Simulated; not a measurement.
# Geometry relaxation of C4H5NS

The run: geometry relaxation of C4H5NS (2-methylthiazole). Method and program: HF/3-21G, RHF.

The geometry comes from this level: PBE0-D4/def2-TZVP. Figures and captions count atoms from 1; the log counts them from 0 in places.

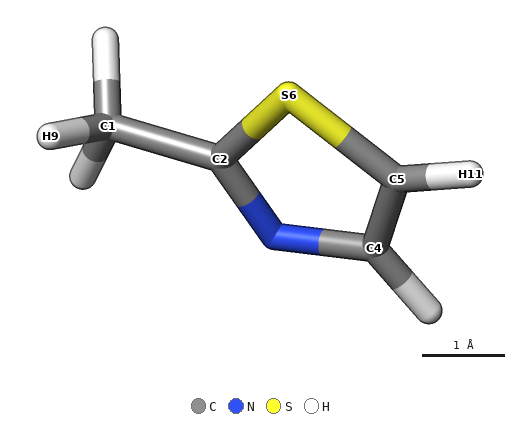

Figure 1. The structure as given in the input (stick view, seen at a tilt; atoms are numbered from 1 in the order of the input). Bond lengths as drawn: C–C 1.36 to 1.49 Å, C–H 1.08 to 1.09 Å, C–N 1.30 to 1.36 Å and C–S 1.71 to 1.73 Å.

## Summary

- outcome: converged
- total energy: −603.197351 hartree
- basis functions: 68
- largest force: 0.002 eV/Å
- SCF solution under orbital rotations: stable
- HOMO: −9.53 eV
- LUMO: 3.32 eV
- dipole moment: 0.60 D
- hardware: 1 thread of Arm Neoverse V2, 24 GiB of memory available, shared host
- wall time: 11 s
- peak memory: 0.14 GiB

## Input
```yaml
crystal:
  periodic: [false, false, false]
  atoms:
    - {symbol: C, position_ang: [-0.662820, -0.761290, 1.669770]}
    - {symbol: C, position_ang: [-0.182070, -0.172140, 0.391880]}
    - {symbol: N, position_ang: [1.032700, -0.281240, -0.051200]}
    - {symbol: C, position_ang: [1.184750, 0.360790, -1.245280]}
    - {symbol: C, position_ang: [0.075600, 0.974170, -1.733310]}
    - {symbol: S, position_ang: [-1.221940, 0.738440, -0.648830]}
    - {symbol: H, position_ang: [0.162760, -1.299910, 2.133190]}
    - {symbol: H, position_ang: [-1.489240, -1.456320, 1.504480]}
    - {symbol: H, position_ang: [-1.010630, 0.011020, 2.359900]}
    - {symbol: H, position_ang: [2.150510, 0.351810, -1.733010]}
    - {symbol: H, position_ang: [-0.039610, 1.534670, -2.647590]}
basis:
  gaussian:
    orbitals: 3-21G.json
hamiltonian:
  xc: hf
relax:
  f_tol: 0.002
output: {orbitals: {seedname: orbitals}}
```

Command:
```bash
dft run run.yaml --threads 1 --pin off --max-ram 3480MiB --events-out events.jsonl --progress --plain --runs-dir runs
```

## What the program printed
```
The last accepted step is kept in runs//last_step.txt (removed where the run ends without a failure and the disk answers)
Functional definition: HF
  name "HF"
  exchange = exact_x
  correlation = 0
968 factors; integrals over basis functions are off by at most 5.0e-4 eV
mean field evaluation 1: about -16410.8686 eV, gradient 2.8e1 eV
mean field evaluation 2: about -16411.2526 eV, gradient 2.8e1 eV
mean field evaluation 4: about -16413.5179 eV, gradient 4.2e0 eV
mean field evaluation 8: about -16413.5890 eV, gradient 1.8e-1 eV
mean field -16413.58924438 eV, -603.1882792005 hartree, gradient 2.4e-5 eV, S^2 0.000000; 0 other end points of the search recorded, 0 dependent functions left out
the calculation of the forces begins
reference -16413.58924438 eV, -603.1882792005 hartree; 26, 26 occupied and 42, 42 virtual orbitals, 968 factors
relax step   1: F+E_penalty+E_count = -16413.58924438 eV  Δ(F+E_penalty+E_count) = +0.000e0 eV  max|allowed force component| = 2.830e0 eV/Å  Δτ_max = 0.0000 Å  (38 SCF iters, accepted)
these checks for a lower state are left out or cut short: starts, cluster_reference, orbital_swaps, neighbouring_geometries, increment
968 factors; integrals over basis functions are off by at most 5.1e-4 eV
mean field evaluation 16: about -16413.7458 eV, gradient 2.9e-3 eV
mean field -16413.74580943 eV, -603.1940328599 hartree, gradient 8.1e-5 eV, S^2 0.000000; 0 other end points of the search recorded, 0 dependent functions left out
the calculation of the forces begins
reference -16413.74580943 eV, -603.1940328599 hartree; 26, 26 occupied and 42, 42 virtual orbitals, 968 factors
relax step   2: F+E_penalty+E_count = -16413.74580943 eV  Δ(F+E_penalty+E_count) = -1.566e-1 eV  max|allowed force component| = 1.717e0 eV/Å  Δτ_max = 0.0381 Å  (36 SCF iters, accepted)
these checks for a lower state are left out or cut short: starts, cluster_reference, orbital_swaps, neighbouring_geometries, increment
968 factors; integrals over basis functions are off by at most 5.2e-4 eV
mean field -16413.83205674 eV, -603.1972023901 hartree, gradient 8.2e-5 eV, S^2 0.000000; 0 other end points of the search recorded, 0 dependent functions left out
the calculation of the forces begins
reference -16413.83205674 eV, -603.1972023901 hartree; 26, 26 occupied and 42, 42 virtual orbitals, 968 factors
relax step   3: F+E_penalty+E_count = -16413.83205674 eV  Δ(F+E_penalty+E_count) = -8.625e-2 eV  max|allowed force component| = 2.817e-1 eV/Å  Δτ_max = 0.0547 Å  (36 SCF iters, accepted)
these checks for a lower state are left out or cut short: starts, cluster_reference, orbital_swaps, neighbouring_geometries, increment
968 factors; integrals over basis functions are off by at most 5.2e-4 eV
mean field evaluation 32: about -16413.8353 eV, gradient 1.4e-5 eV
mean field -16413.83529989 eV, -603.1973215738 hartree, gradient 8.1e-5 eV, S^2 0.000000; 0 other end points of the search recorded, 0 dependent functions left out
the calculation of the forces begins
reference -16413.83529989 eV, -603.1973215738 hartree; 26, 26 occupied and 42, 42 virtual orbitals, 968 factors
relax step   4: F+E_penalty+E_count = -16413.83529989 eV  Δ(F+E_penalty+E_count) = -3.243e-3 eV  max|allowed force component| = 1.833e-1 eV/Å  Δτ_max = 0.0153 Å  (37 SCF iters, accepted)
these checks for a lower state are left out or cut short: starts, cluster_reference, orbital_swaps, neighbouring_geometries, increment
968 factors; integrals over basis functions are off by at most 5.2e-4 eV
mean field -16413.83588228 eV, -603.1973429761 hartree, gradient 8.1e-5 eV, S^2 0.000000; 0 other end points of the search recorded, 0 dependent functions left out
the calculation of the forces begins
reference -16413.83588228 eV, -603.1973429761 hartree; 26, 26 occupied and 42, 42 virtual orbitals, 968 factors
relax step   5: F+E_penalty+E_count = -16413.83588228 eV  Δ(F+E_penalty+E_count) = -5.824e-4 eV  max|allowed force component| = 3.510e-2 eV/Å  Δτ_max = 0.0054 Å  (38 SCF iters, accepted)
these checks for a lower state are left out or cut short: starts, cluster_reference, orbital_swaps, neighbouring_geometries, increment
968 factors; integrals over basis functions are off by at most 5.2e-4 eV
mean field -16413.83607532 eV, -603.1973500704 hartree, gradient 8.1e-5 eV, S^2 0.000000; 0 other end points of the search recorded, 0 dependent functions left out
the calculation of the forces begins
reference -16413.83607532 eV, -603.1973500704 hartree; 26, 26 occupied and 42, 42 virtual orbitals, 968 factors
relax step   6: F+E_penalty+E_count = -16413.83607532 eV  Δ(F+E_penalty+E_count) = -1.930e-4 eV  max|allowed force component| = 1.580e-2 eV/Å  Δτ_max = 0.0064 Å  (37 SCF iters, accepted)
these checks for a lower state are left out or cut short: starts, cluster_reference, orbital_swaps, neighbouring_geometries, increment
968 factors; integrals over basis functions are off by at most 5.2e-4 eV
mean field -16413.83608584 eV, -603.1973504568 hartree, gradient 8.1e-5 eV, S^2 0.000000; 0 other end points of the search recorded, 0 dependent functions left out
the calculation of the forces begins
reference -16413.83608584 eV, -603.1973504568 hartree; 26, 26 occupied and 42, 42 virtual orbitals, 968 factors
relax step   7: F+E_penalty+E_count = -16413.83608584 eV  Δ(F+E_penalty+E_count) = -1.051e-5 eV  max|allowed force component| = 3.546e-3 eV/Å  Δτ_max = 0.0027 Å  (37 SCF iters, accepted)
these checks for a lower state are left out or cut short: starts, cluster_reference, orbital_swaps, neighbouring_geometries, increment
968 factors; integrals over basis functions are off by at most 5.2e-4 eV
mean field -16413.83608807 eV, -603.1973505387 hartree, gradient 8.1e-5 eV, S^2 0.000000; 0 other end points of the search recorded, 0 dependent functions left out
the calculation of the forces begins
reference -16413.83608807 eV, -603.1973505387 hartree; 26, 26 occupied and 42, 42 virtual orbitals, 968 factors
relax step   8: F+E_penalty+E_count = -16413.83608807 eV  Δ(F+E_penalty+E_count) = -2.229e-6 eV  max|allowed force component| = 2.111e-3 eV/Å  Δτ_max = 0.0018 Å  (37 SCF iters, accepted)
these checks for a lower state are left out or cut short: starts, cluster_reference, orbital_swaps, neighbouring_geometries, increment
968 factors; integrals over basis functions are off by at most 5.2e-4 eV
mean field evaluation 64: about -16413.8331 eV, gradient 9.5e-1 eV
mean field -16413.83608885 eV, -603.1973505674 hartree, gradient 8.1e-5 eV, S^2 0.000000; 0 other end points of the search recorded, 0 dependent functions left out
the calculation of the forces begins
reference -16413.83608885 eV, -603.1973505674 hartree; 26, 26 occupied and 42, 42 virtual orbitals, 968 factors
relax step   9: F+E_penalty+E_count = -16413.83608885 eV  Δ(F+E_penalty+E_count) = -7.811e-7 eV  max|allowed force component| = 1.830e-3 eV/Å  Δτ_max = 0.0018 Å  (37 SCF iters, accepted)
```

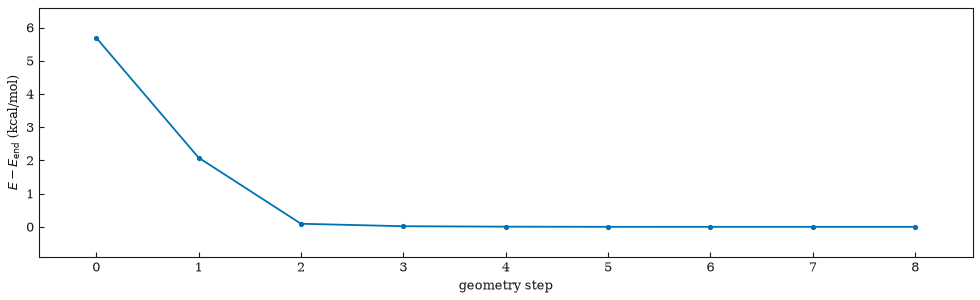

Figure 2. Progress of the relaxation, step by step (the first geometry is step 0 here and step 1 in the log).

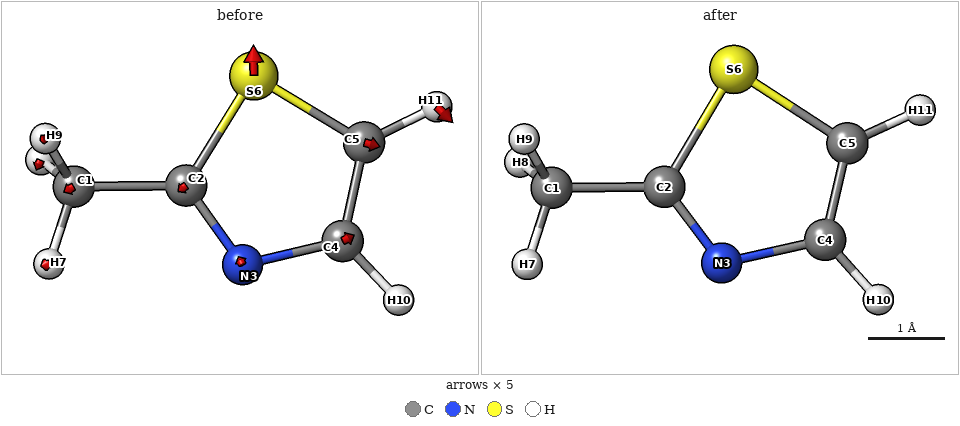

Figure 3. Before (left) and after (right) the relaxation, at one scale (ball-and-stick view, seen at an oblique angle). The red arrows give the displacements, magnified 5 times. Over 8 geometry steps the energy falls by 5.69 kcal/mol. The largest force component goes from 2.8 to 0.0018 eV/Å. The largest move after the best rigid fit is that of S6, 0.085 Å. By element the largest moves are S 0.085 Å, H 0.063 Å, C 0.046 Å, N 0.028 Å. Distances before and after: C2–S6 1.730 → 1.830 Å, C5–S6 1.707 → 1.798 Å, N3–C4 1.364 → 1.407 Å, C2–N3 1.298 → 1.270 Å. Among the angles that change: C2–S6–C5 89.9° → 86.9°, C2–N3–C4 111.3° → 113.6°. (Atoms are counted from 1 in the order of the input.)

```
968 factors; integrals over basis functions are off by at most 5.2e-4 eV
mean field -16413.83608885 eV, -603.1973505674 hartree, gradient 8.1e-5 eV, S^2 0.000000; 1 other end points of the search recorded, 0 dependent functions left out
the calculation of the forces begins
reference -16413.83608885 eV, -603.1973505674 hartree; 26, 26 occupied and 42, 42 virtual orbitals, 968 factors
Total energy: -16413.83608885 eV, -603.1973505674 hartree
Atom 0 at    -0.657813    -0.778492     1.697568 Å, force     0.000305     0.000142    -0.000253 eV/Å
Atom 1 at    -0.173276    -0.187261     0.416165 Å, force    -0.000711     0.000576    -0.000068 eV/Å
Atom 2 at     1.005152    -0.280837    -0.047591 Å, force     0.001032    -0.001830     0.001296 eV/Å
Atom 3 at     1.178615     0.376936    -1.278852 Å, force    -0.000250     0.001392    -0.000808 eV/Å
Atom 4 at     0.102992     0.989099    -1.767561 Å, force    -0.000475     0.000055    -0.000716 eV/Å
Atom 5 at    -1.296399     0.777865    -0.658644 Å, force     0.000250     0.000172    -0.000150 eV/Å
Atom 6 at     0.166020    -1.300972     2.162301 Å, force    -0.000192     0.000113    -0.000010 eV/Å
Atom 7 at    -1.468140    -1.475707     1.519043 Å, force     0.000231     0.000151     0.000003 eV/Å
Atom 8 at    -1.015020    -0.005857     2.368445 Å, force     0.000018    -0.000232    -0.000219 eV/Å
Atom 9 at     2.140149     0.346277    -1.736440 Å, force    -0.000418    -0.000043     0.000204 eV/Å
Atom 10 at     0.017730     1.538948    -2.674434 Å, force     0.000211    -0.000497     0.000720 eV/Å
Dipole moment:    -0.104088     0.054857    -0.039642 e Å
```

## Trajectory as extended XYZ (Å, eV, eV/Å), 9 frames, from step=1 to step=9
```
11
Properties=species:S:1:pos:R:3:forces:R:3 step=1 energy=-16413.58924
C    -0.6628   -0.7613    1.6698   -0.1116  -0.2498   0.4867
C    -0.1821   -0.1721    0.3919    1.5764  -1.0474   1.0037
N     1.0327   -0.2812   -0.0512   -1.0029  -0.2794   1.0080
C     1.1847    0.3608   -1.2453    0.4547   0.9524  -1.8943
C     0.0756    0.9742   -1.7333    2.1697   0.1244  -1.3468
S    -1.2219    0.7384   -0.6488   -2.8304   0.6667   0.3165
H     0.1628   -1.2999    2.1332   -0.2344   0.1676  -0.1558
H    -1.4892   -1.4563    1.5045    0.2283   0.1764   0.0130
H    -1.0106    0.0110    2.3599    0.1111  -0.1794  -0.1971
H     2.1505    0.3518   -1.7330   -0.5666   0.0106   0.2778
H    -0.0396    1.5347   -2.6476    0.2057  -0.3421   0.4881
11
Properties=species:S:1:pos:R:3:forces:R:3 step=2 energy=-16413.74581
C    -0.6620   -0.7692    1.6828   -0.0870  -0.0722   0.1717
C    -0.1918   -0.1737    0.4002    1.3452  -0.6530   0.4368
N     1.0135   -0.2760   -0.0501   -0.6277  -0.2256   0.7135
C     1.1842    0.3690   -1.2597   -0.1158   0.5205  -0.8417
C     0.0892    0.9789   -1.7488    1.2390  -0.0252  -0.6002
S    -1.2515    0.7527   -0.6569   -1.7169   0.4827   0.0551
H     0.1656   -1.3008    2.1344   -0.0403   0.0459  -0.0551
H    -1.4808   -1.4640    1.5192    0.0579   0.0544  -0.0120
H    -1.0047   -0.0014    2.3710    0.0266  -0.0373  -0.0655
H     2.1416    0.3552   -1.7348   -0.1083  -0.0299   0.1075
H    -0.0031    1.5294   -2.6573    0.0273  -0.0602   0.0898
11
Properties=species:S:1:pos:R:3:forces:R:3 step=3 energy=-16413.83206
C    -0.6563   -0.7773    1.6943   -0.0770   0.0453  -0.0388
C    -0.1870   -0.1804    0.4096   -0.0380  -0.1564   0.2817
N     0.9951   -0.2773   -0.0403    0.1512   0.0065  -0.0785
C     1.1762    0.3759   -1.2679   -0.0907   0.1052  -0.1467
C     0.1012    0.9855   -1.7651    0.1749  -0.0187  -0.0642
S    -1.3001    0.7748   -0.6691   -0.1421   0.0348   0.0235
H     0.1751   -1.3038    2.1378    0.0162  -0.0213   0.0287
H    -1.4712   -1.4705    1.5256   -0.0238  -0.0158   0.0032
H    -0.9978   -0.0082    2.3764   -0.0154   0.0140   0.0192
H     2.1354    0.3509   -1.7263    0.0888  -0.0275   0.0050
H     0.0296    1.5304   -2.6748   -0.0442   0.0338  -0.0332
11
Properties=species:S:1:pos:R:3:forces:R:3 step=4 energy=-16413.83530
C    -0.6591   -0.7795    1.6990   -0.0043   0.0189  -0.0295
C    -0.1805   -0.1861    0.4152    0.1833  -0.0116  -0.0408
N     1.0031   -0.2772   -0.0436   -0.1322   0.0222  -0.0033
C     1.1790    0.3788   -1.2766   -0.0471   0.0085   0.0266
C     0.1032    0.9870   -1.7707    0.0189  -0.0055   0.0209
S    -1.2999    0.7751   -0.6647    0.0078  -0.0050  -0.0191
H     0.1681   -1.3079    2.1507   -0.0086  -0.0056   0.0150
H    -1.4756   -1.4711    1.5271    0.0045   0.0016  -0.0081
H    -1.0040   -0.0078    2.3776    0.0033   0.0029  -0.0069
H     2.1409    0.3538   -1.7343    0.0044  -0.0228   0.0287
H     0.0248    1.5349   -2.6798   -0.0300  -0.0037   0.0164
11
Properties=species:S:1:pos:R:3:forces:R:3 step=5 energy=-16413.83588
C    -0.6581   -0.7787    1.6982   -0.0007   0.0091  -0.0122
C    -0.1758   -0.1868    0.4157    0.0297  -0.0351  -0.0133
N     1.0044   -0.2790   -0.0455   -0.0221   0.0349  -0.0052
C     1.1790    0.3796   -1.2767    0.0014  -0.0083   0.0048
C     0.1034    0.9892   -1.7683   -0.0216  -0.0265   0.0006
S    -1.3002    0.7703   -0.6644    0.0244   0.0237   0.0009
H     0.1654   -1.3083    2.1553   -0.0040  -0.0011   0.0052
H    -1.4749   -1.4689    1.5231    0.0004  -0.0012  -0.0019
H    -1.0047   -0.0053    2.3739    0.0004   0.0010  -0.0015
H     2.1406    0.3513   -1.7344    0.0040  -0.0026   0.0163
H     0.0208    1.5366   -2.6769   -0.0118   0.0060   0.0061
11
Properties=species:S:1:pos:R:3:forces:R:3 step=6 energy=-16413.83607
C    -0.6577   -0.7785    1.6972   -0.0053  -0.0060   0.0131
C    -0.1734   -0.1878    0.4161    0.0044   0.0063  -0.0134
N     1.0056   -0.2793   -0.0465    0.0019   0.0006  -0.0001
C     1.1791    0.3783   -1.2778   -0.0158   0.0063  -0.0053
C     0.1025    0.9880   -1.7681    0.0105  -0.0071   0.0072
S    -1.2976    0.7744   -0.6603    0.0041   0.0014  -0.0040
H     0.1645   -1.3058    2.1593    0.0000  -0.0001   0.0007
H    -1.4722   -1.4710    1.5199    0.0004  -0.0010   0.0001
H    -1.0091   -0.0050    2.3702   -0.0001   0.0002   0.0002
H     2.1411    0.3495   -1.7345    0.0008  -0.0005   0.0001
H     0.0172    1.5371   -2.6755   -0.0010  -0.0001   0.0015
11
Properties=species:S:1:pos:R:3:forces:R:3 step=7 energy=-16413.83609
C    -0.6578   -0.7786    1.6975    0.0004   0.0009  -0.0016
C    -0.1733   -0.1875    0.4160    0.0013  -0.0010   0.0012
N     1.0056   -0.2800   -0.0470   -0.0025   0.0019  -0.0025
C     1.1789    0.3778   -1.2784    0.0012  -0.0021   0.0035
C     0.1028    0.9884   -1.7678    0.0000   0.0007  -0.0015
S    -1.2969    0.7759   -0.6598   -0.0008  -0.0010   0.0026
H     0.1651   -1.3038    2.1608   -0.0001   0.0003   0.0000
H    -1.4706   -1.4731    1.5196    0.0000  -0.0007   0.0001
H    -1.0117   -0.0053    2.3695   -0.0003   0.0000   0.0005
H     2.1407    0.3482   -1.7355    0.0002  -0.0003  -0.0001
H     0.0173    1.5378   -2.6749    0.0005   0.0012  -0.0021
11
Properties=species:S:1:pos:R:3:forces:R:3 step=8 energy=-16413.83609
C    -0.6578   -0.7785    1.6975   -0.0004   0.0001   0.0000
C    -0.1733   -0.1874    0.4161    0.0000   0.0005  -0.0008
N     1.0053   -0.2804   -0.0473    0.0021  -0.0007   0.0004
C     1.1788    0.3774   -1.2786   -0.0006  -0.0002  -0.0001
C     0.1029    0.9888   -1.7677   -0.0004   0.0004  -0.0003
S    -1.2967    0.7769   -0.6592   -0.0004   0.0003   0.0000
H     0.1656   -1.3024    2.1615   -0.0001   0.0003  -0.0001
H    -1.4693   -1.4744    1.5193    0.0001  -0.0003   0.0001
H    -1.0134   -0.0056    2.3690   -0.0001  -0.0001   0.0001
H     2.1404    0.3472   -1.7359   -0.0003  -0.0002   0.0005
H     0.0176    1.5384   -2.6747    0.0000  -0.0001   0.0002
11
Properties=species:S:1:pos:R:3:forces:R:3 step=9 energy=-16413.83609
C    -0.6578   -0.7785    1.6976    0.0003   0.0001  -0.0003
C    -0.1733   -0.1873    0.4162   -0.0007   0.0006  -0.0001
N     1.0052   -0.2808   -0.0476    0.0010  -0.0018   0.0013
C     1.1786    0.3769   -1.2789   -0.0003   0.0014  -0.0008
C     0.1030    0.9891   -1.7676   -0.0005   0.0001  -0.0007
S    -1.2964    0.7779   -0.6586    0.0003   0.0002  -0.0001
H     0.1660   -1.3010    2.1623   -0.0002   0.0001   0.0000
H    -1.4681   -1.4757    1.5190    0.0002   0.0002   0.0000
H    -1.0150   -0.0059    2.3684    0.0000  -0.0002  -0.0002
H     2.1401    0.3463   -1.7364   -0.0004   0.0000   0.0002
H     0.0177    1.5389   -2.6744    0.0002  -0.0005   0.0007
```

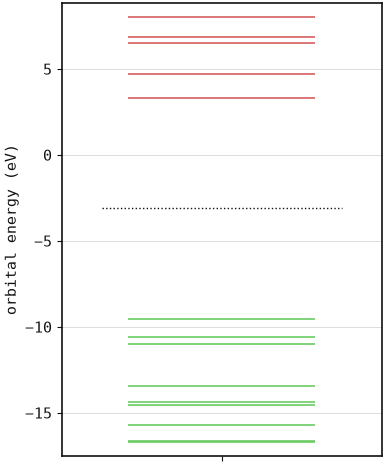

Figure 4. Orbital energies near the frontier; the dotted line parts filled from empty levels, and levels within 0.02 eV of each other stand side by side. Highest filled −9.53 eV, lowest empty 3.32 eV, 12.85 eV apart.

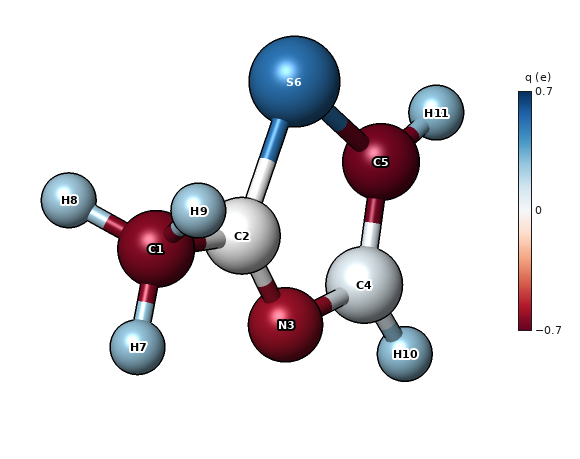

Figure 5. Mulliken charges, as the colour of each atom (ball-and-stick view, seen at a tilt; atoms are numbered from 1 in the order of the input). By element: C −0.66 to +0.08, N −0.60, S +0.51 and H +0.24 to +0.28 e.
